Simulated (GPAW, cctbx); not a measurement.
# What bonds do to a routine refinement of KMgH₃

KMgH₃ (space group Pm3̄m, No. 221), a = 4.018 Å. X-ray intensities were simulated from a density by PBE in GPAW (a 550 eV cutoff and 6 × 6 × 6 k-points), with known thermal motion and noise (60,000 counts for the strongest reflection, and 1.5 % on top), and then refined in cctbx with spherical atoms, as is usual. The goodness of fit tells how far the misfit exceeds the noise, for three ranges of the data; d is the spacing of the reflecting planes. On the right, in the same colours: how far the refined displacement parameters U lie from the true ones.

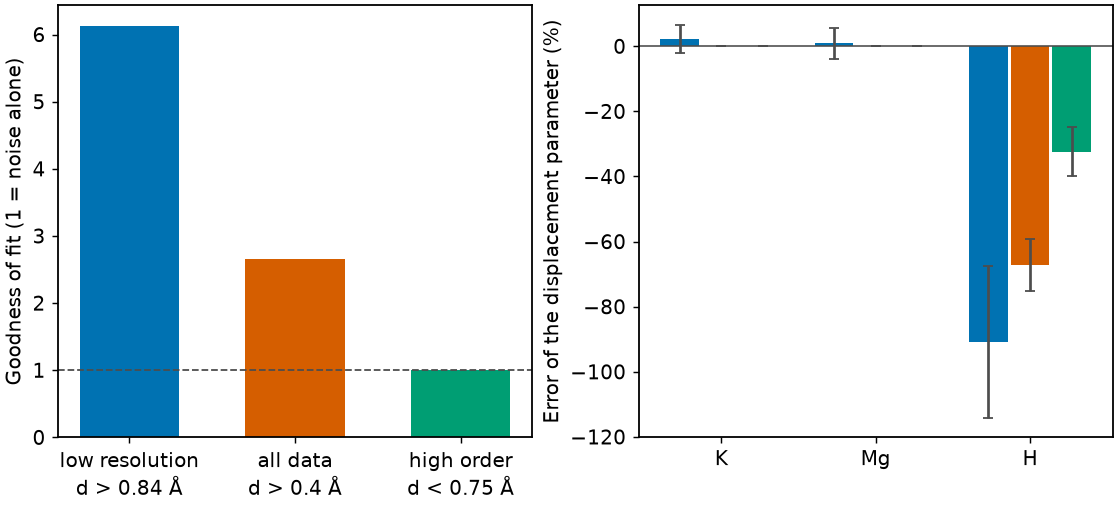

With the low-resolution data alone the goodness of fit is 6.1, with the high-order data 1.0. Electrons moved by bonding scatter mostly to low angles, and spherical atoms can't follow them there. U of H comes out 91 % too small from the low-resolution data (0.0022 instead of 0.0241 Å²) and 32 % too small from the high-order data.

Whether KMgH₃ takes this structure at room conditions isn't tested here.

Wall times of the underlying runs (KMgH3), on shared hosts:

| program | run | level | atoms | k-mesh | cutoff | hardware | runs | wall time |
| --- | --- | --- | --- | --- | --- | --- | --- | --- |
| GPAW | SCF and density | PBE | 5 | 6×6×6 | 550 eV | 4 MPI ranks of Intel Xeon Platinum 8375C at 2.90GHz (Ice Lake) | 1 | 7.2 s |
| cctbx | simulated reflections | – | – | – | – | 1 thread of Intel Xeon Platinum 8375C at 2.90GHz (Ice Lake) | 1 | 0.23 s |
| cctbx | refinement | – | – | – | – | 1 thread of Intel Xeon Platinum 8375C at 2.90GHz (Ice Lake) | 3 | 0.3 to 0.31 s each |

Each time is that of one step. Some steps read the files of earlier runs, which need not all be listed here.
